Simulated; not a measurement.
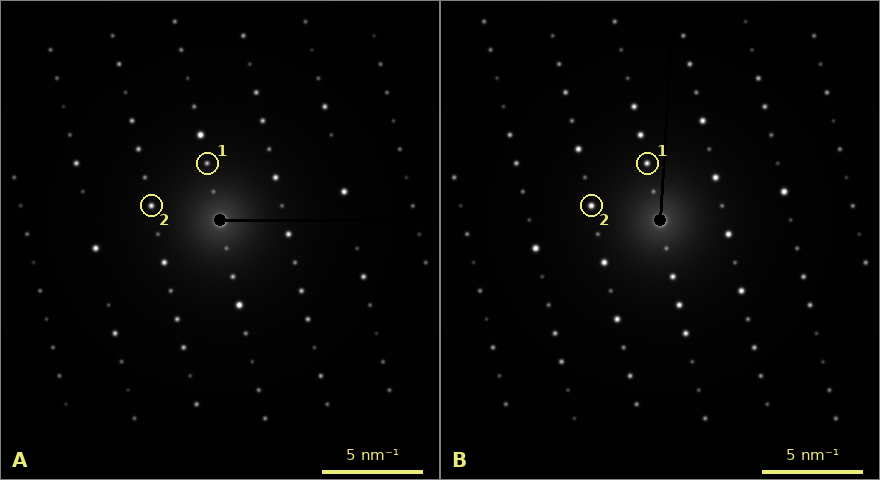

Kinematic electron diffraction patterns (200 kV, B = 0.5 Å², same scale) along [010] of the run's own cell, for the start and the end of one relaxation of Zr2CuO3 with the program, DFT, PAW plane waves, pbesol+U, spin-orbit. k mesh 6×6×3. The start is a generated model structure, and the relaxation ends in the nearest stationary point of its symmetry, not necessarily the ground state. Spot 1 is 0 0 -2 and spot 2 is -1 0 -1 in both.

Start structure:

```
O Cu Zr
1.0
     3.11452    0.00000    0.00000
     0.00000    3.11452    0.00000
     0.00000    0.00000    6.82587
O Cu Zr
3 1 2
Direct
  0.50000 0.50000 0.00000
  0.00000 0.50000 0.38200
  0.50000 0.00000 0.61800
  0.00000 0.00000 0.00000
  0.00000 0.50000 0.73400
  0.50000 0.00000 0.26600
```

Which pattern belongs to the start structure, and which to the relaxed one?

Answer. B is the start: its cell gives d(1) = 3.413 Å, d(2) = 2.833 Å and an angle of 65.5°. The spot positions hardly differ, so the intensities decide: those computed from the start structure match B, and A is the relaxed structure.

Name reflections whose intensity changes strongly on relaxation.

Answer. 1 0 5 goes from 19 to 1.1 % of the strongest spot; 0 0 4 goes from 48 to 6.6 % of the strongest spot; 2 0 -4 goes from 18 to 2.7 % of the strongest spot.

What did the relaxation do to the structure and the energy?

Answer. The cell was held fixed; with the mean shift removed, the atoms moved by up to 0.23 Å relative to the cell; the space group stayed P-4m2 (No. 115); the free energy fell by 210 meV an atom.

Cost: the run behind this (6 atoms in its input) took 5 min on 2 threads of Intel Xeon Platinum 8375C (Ice Lake). Launch command: `dft run input.yaml --threads 2 --pin off --max-ram 3584MiB --backend cpu --events-out ev --progress --plain --runs-dir out`. The host was shared with other jobs. The program was a development build.
